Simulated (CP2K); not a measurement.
**IPEA1-xTB run of CH5BF2OSi (SMILES OC(F)(F)B[SiH3])**

What is the vertical electron affinity of CH5BF2OSi at IPEA1-xTB? 

Program for the calculation: CP2K 2026.2.

**1. The structure to begin with**

CH5BF2OSi: 11 atoms, total charge 0, spin state singlet. As SMILES, `OC(F)(F)B[SiH3]`. The shape comes from a force field and isn't a relaxed structure.

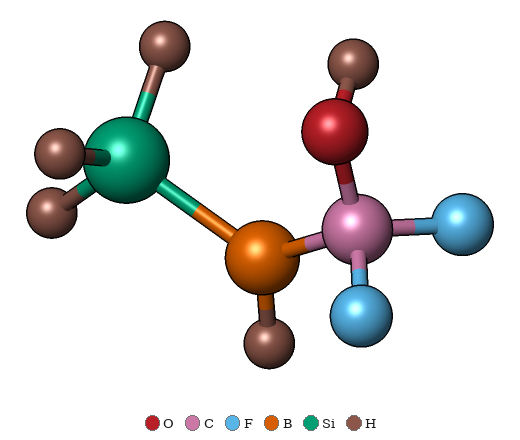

Viewed from a chosen angle; oxygen red, carbon pink, fluorine blue, boron orange, silicon teal, hydrogen brown.

**2. Energy and gradient at IPEA1-xTB**

Input file molecule.inp:

```
&GLOBAL
  PROJECT_NAME molecule
  RUN_TYPE ENERGY_FORCE
  PRINT_LEVEL MEDIUM
&END GLOBAL

&FORCE_EVAL
  METHOD QUICKSTEP
  &DFT
    &QS
      METHOD XTB
      EPS_DEFAULT 1.0E-10
      &XTB
        GFN_TYPE TBLITE
        &TBLITE
          METHOD IPEA1
        &END TBLITE
        CHECK_ATOMIC_CHARGES F
      &END XTB
    &END QS
    &POISSON
      PERIODIC NONE
      POISSON_SOLVER ANALYTIC
    &END POISSON
    &SCF
      SCF_GUESS ATOMIC
      EPS_SCF 1.0E-07
      MAX_SCF 150
      ADDED_MOS 8
      &DIAGONALIZATION
        ALGORITHM STANDARD
      &END DIAGONALIZATION
      &MIXING
        METHOD DIRECT_P_MIXING
        ALPHA 0.4
      &END MIXING
    &END SCF
    &PRINT
      &MOMENTS
        PERIODIC F
        REFERENCE COM
        MAX_MOMENT 1
      &END MOMENTS
      &MO ON
        ENERGIES T
        OCCUPATION_NUMBERS T
        NDIGITS 6
        &EACH
          QS_SCF 0
        &END EACH
        ADD_LAST NUMERIC
      &END MO
      &HIRSHFELD OFF
      &END HIRSHFELD
    &END PRINT
  &END DFT
  &SUBSYS
    &CELL
      ABC 19.8 20.4 20.3
      PERIODIC NONE
    &END CELL
    &COORD
      SCALED T
      O    0.53380051   0.49433088   0.41420936
      C    0.53189646   0.44728186   0.46194335
      F    0.59670455   0.43222794   0.47606158
      F    0.50398737   0.39206127   0.43859852
      B    0.49563889   0.47092892   0.52711084
      Si   0.45686616   0.55932598   0.53725862
      H    0.48667424   0.49707598   0.39437685
      H    0.49435101   0.43585539   0.57291872
      H    0.42789141   0.56644363   0.60562315
      H    0.51022980   0.60793873   0.52889901
      H    0.40329545   0.56782108   0.48855419
    &END COORD
  &END SUBSYS
  &PRINT
    &FORCES ON
    &END FORCES
  &END PRINT
&END FORCE_EVAL
```

Started as:

```console
$ OMP_NUM_THREADS=1 cp2k.psmp molecule.inp > molecule.out
```

The program printed (excerpt; [...] marks lines left out):

```text
CP2K| version string:                                       CP2K version 2026.2
[...]
 GLOBAL| Method name                                                        CP2K
[...]
 GLOBAL| Run type                                                   ENERGY_FORCE
[...]
  *** SCF run converged in    18 steps ***
[...]
```

Run time: 0.84 s. Hardware: 1 thread of Intel Xeon 6975P-C (Granite Rapids), shared host; peak memory 0.19 GiB.

**3. The doublet anion**

Input file mol.inp:

```
&GLOBAL
  PROJECT mol
  RUN_TYPE ENERGY_FORCE
  PRINT_LEVEL MEDIUM
&END GLOBAL
&FORCE_EVAL
  METHOD QUICKSTEP
  &DFT
    CHARGE -1
    MULTIPLICITY 2
    UKS T
    &QS
      METHOD XTB
      EPS_DEFAULT 1.0E-10
      &XTB
        GFN_TYPE TBLITE
        &TBLITE
          METHOD IPEA1
        &END TBLITE
        CHECK_ATOMIC_CHARGES F
      &END XTB
    &END QS
    &POISSON
      PERIODIC NONE
      POISSON_SOLVER ANALYTIC
    &END POISSON
    &SCF
      SCF_GUESS ATOMIC
      EPS_SCF 1.0E-07
      MAX_SCF 150
      ADDED_MOS 8
      &DIAGONALIZATION
        ALGORITHM STANDARD
      &END DIAGONALIZATION
      &MIXING
        METHOD DIRECT_P_MIXING
        ALPHA 0.4
      &END MIXING
      &SMEAR ON
        METHOD FERMI_DIRAC
        ELECTRONIC_TEMPERATURE [K] 300
      &END SMEAR
    &END SCF
    ! extra output
    &PRINT
      &MOMENTS
        PERIODIC F
        REFERENCE COM
        MAX_MOMENT 1
      &END MOMENTS
      &MO ON
        ENERGIES T
        OCCUPATION_NUMBERS T
        NDIGITS 6
        &EACH
          QS_SCF 0
        &END EACH
        ADD_LAST NUMERIC
      &END MO
      &HIRSHFELD OFF
      &END HIRSHFELD
    &END PRINT
  &END DFT
  ! atoms, cell and kinds
  &SUBSYS
    &CELL
      ABC 19.8 20.4 20.3
      PERIODIC NONE
    &END CELL
    &COORD
      SCALED T
      O    0.53380051   0.49433088   0.41420936
      C    0.53189646   0.44728186   0.46194335
      F    0.59670455   0.43222794   0.47606158
      F    0.50398737   0.39206127   0.43859852
      B    0.49563889   0.47092892   0.52711084
      Si   0.45686616   0.55932598   0.53725862
      H    0.48667424   0.49707598   0.39437685
      H    0.49435101   0.43585539   0.57291872
      H    0.42789141   0.56644363   0.60562315
      H    0.51022980   0.60793873   0.52889901
      H    0.40329545   0.56782108   0.48855419
    &END COORD
  &END SUBSYS
  &PRINT
    &FORCES ON
    &END FORCES
  &END PRINT
&END FORCE_EVAL
```

Started as:

```console
$ OMP_NUM_THREADS=1 cp2k.psmp -i mol.inp > mol.out 2>&1
```

The program printed (excerpt; [...] marks lines left out):

```text
CP2K| version string:                                       CP2K version 2026.2
[...]
 GLOBAL| Method name                                                        CP2K
[...]
 GLOBAL| Run type                                                   ENERGY_FORCE
[...]
  *** SCF run converged in    19 steps ***
[...]
```

Run time: 0.86 s. Hardware: 1 thread of Intel Xeon 6975P-C (Granite Rapids), shared host; peak memory 0.19 GiB.

**4. Results**

Level: IPEA1-xTB.

| quantity | value |
| --- | --- |
| singlet CH5BF2OSi: total energy | -24.20548 Eh |
| singlet CH5BF2OSi: dipole moment (from atomic charges alone) | 2.37 D |
| singlet CH5BF2OSi: HOMO energy | -12.77 eV |
| singlet CH5BF2OSi: LUMO energy | -10.19 eV |
| singlet CH5BF2OSi: HOMO–LUMO gap | 2.58 eV |
| singlet CH5BF2OSi: largest force on an atom | 3.178 eV/Å |
| doublet anion: total energy | -24.48417 Eh |
| doublet anion: HOMO energy (highest over α and β) | -5.04 eV |
| doublet anion: LUMO energy (lowest over α and β) | -4.51 eV |
| doublet anion: largest force on an atom | 3.512 eV/Å |
| vertical electron affinity (to the doublet anion) | 7.584 eV |

**Reading.** At fixed nuclei the extra electron is bound by 7.58 eV (732 kJ/mol). The largest force (singlet CH5BF2OSi) is 3.18 eV/Å: the shape isn't a stationary point for this species at this level. xTB total energies overstate such differences by several eV unless an empirical shift is taken off; none is applied here.
